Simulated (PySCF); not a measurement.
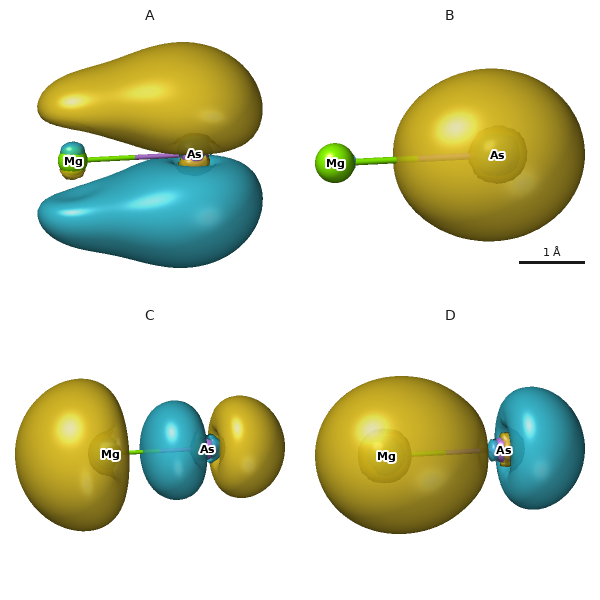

Figure 1: MgAs (charge +1, triplet). Four frontier β-spin orbitals, each drawn at the value that holds 80 % of its norm (yellow and cyan are the two phases), in no order; of a degenerate pair one member is drawn.

⟨S²⟩ = 2.06, above the pure value of 2.00.

Level of theory: PBE0/aug-pcseg-1, non-relativistic, at a bond length of 2.595 Å (PySCF).

### Label each orbital by symmetry, say whether it is occupied, and order them by energy.

Orbital B: σ, occupied in this spin, −19.31 eV; mainly on As (95 %).
Orbital D: σ, occupied in this spin, −12.22 eV; shared between the atoms (Mg 55 %, As 45 %).
Orbital C: σ, empty in this spin, −8.43 eV; shared between the atoms (Mg 60 %, As 40 %).
Orbital A: π, empty in this spin, −8.01 eV; mainly on As (85 %).
